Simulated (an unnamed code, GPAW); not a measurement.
## Pb chain with an H atom on top of one atom: current against bias, fitted and tested on a withheld row

System: Pb chain with an H atom on top of one atom, 13 Pb and 1 H in the cell. Cell as run: a = 9.000, b = 9.000, c = 37.700 Å, angles 90.0, 90.0, 90.0°, 14 atoms.

Method: unnamed-code plane waves; relaxation of the junction with the lead ends held; GPAW LCAO, PAW setups; Landauer transmission from Green's functions with principal layers (ASE), zero bias (GPAW 26.7.0). Settings shared by all rows: DZP basis, PBE, grid spacing 0.2 Å, smearing width 0.1 eV, energies (-2, 2, 0.025) eV, broadening 0.0001 eV, 1×1×2 SCF mesh, 13 k-points along the leads, period 8.7 Å, temperature 300 K. The run had no spin polarisation, so a magnetic state, which chains and small molecules with open shells often have, wasn't tested. Spin-orbit coupling is left out, which matters for the heavy atoms here. The currents use the zero-bias T(E) throughout, which holds only while the bias is small against the distance to the nearest feature.

Current through one cell, from the zero-bias transmission. not self-consistent under bias; the bias window is split evenly.

The table, with one value held back:

| bias (V) | current (μA) |
| --- | --- |
| 0.1 | 14.6 |
| 0.2 | 29.1 |
| 0.5 | 72.5 |
| 1 | ? |
| 1.5 | 200.9 |
| 2 | 245.4 |

**Question.** What current should the row at bias = 1 V hold? Fit a suitable law to the other rows.

**Law.** With a transmission fixed at zero bias and a window split evenly, the current is odd in the bias: the first term is the conductance and the next ones follow the change of the transmission across the window. In symbols, I = c1 V + c3 V³ + c5 V⁵, with current in μA.

**Fit.** Least squares on 5 rows gives c1 = 146.144, c3 = -4.8667 and c5 = -0.24859.

```csv
bias (V),computed,fit,computed − fit
0.1,14.6,14.61,-0.01
0.2,29.1,29.19,-0.09
0.5,72.5,72.46,0.04
1.5,200.9,200.90,0.00
2,245.4,245.40,0.00
```

In this fit the linear term is a conductance of 1.89 G₀ (G₀ = 77.48 μS).

**Prediction.** At bias = 1 V the law predicts 141.03 μA. The computed value is 142.6 μA, 1.57 above the prediction (1.1 % of it). The row lies between fitted rows, so this is an interpolation. The miss is 35 times the rms residual of the fit, 0.04.

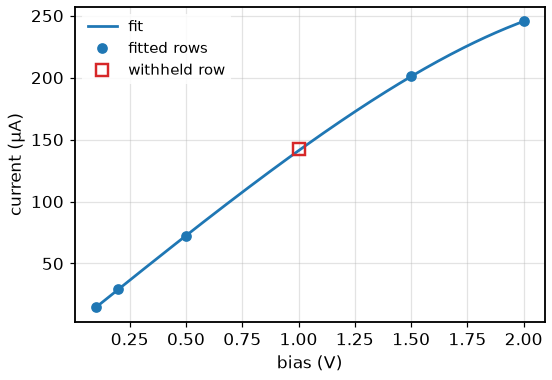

The rows, the fitted law and the withheld row.

The run (GPAW, transmission, PBE, LCAO, HPb13, 14 atoms, k-mesh 1×1×2, basis dzp, transverse mesh 1×1) took 2.2 min on 1 thread of Arm Neoverse N1, shared host.

[Logs are printed without paths, hosts, clocks, repeated set-up lines and the standing remarks that a program may print on its own settings, such as how far it seeks lower states.]

[Hosts, paths, dates, database ids (printed as entryN), source tags and the programs' standing remarks are cut or masked in the printed files.]
